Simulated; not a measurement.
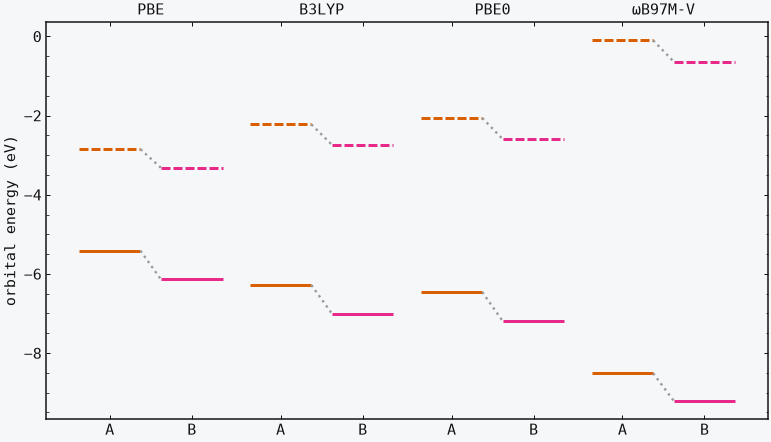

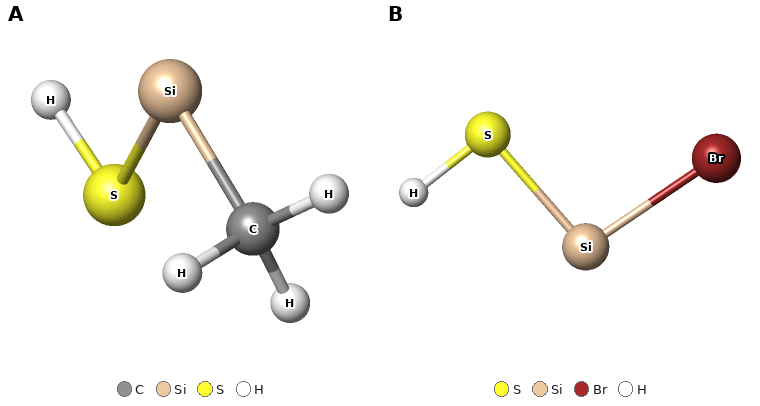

One change: A, CH₄SSi (SMILES C[Si]S), becomes B, SiHSBr (SMILES S[Si]Br). CH₃ on Si is replaced by Br. HOMO (solid) and LUMO (dashed) computed in def2-TZVPP at PBE0-D4/def2-TZVP geometries, both minima by their frequencies, gas phase.

> What does the change do to HOMO and LUMO?

PBE: the HOMO falls by 0.73 eV, the LUMO falls by 0.47 eV, and the separation goes from 2.56 to 2.82 eV. B3LYP: the HOMO falls by 0.72 eV, the LUMO falls by 0.51 eV, and the separation goes from 4.06 to 4.26 eV. PBE0: the HOMO falls by 0.74 eV, the LUMO falls by 0.53 eV, and the separation goes from 4.40 to 4.60 eV. ωB97M-V: the HOMO falls by 0.70 eV, the LUMO falls by 0.54 eV, and the separation goes from 8.41 to 8.57 eV.

> Do the functionals agree on the effect?

They agree on the direction for both levels; the HOMO shift lies between −0.74 and −0.70 eV and the LUMO shift between −0.54 and −0.47 eV, while the separations themselves differ by up to 5.8 eV between functionals.
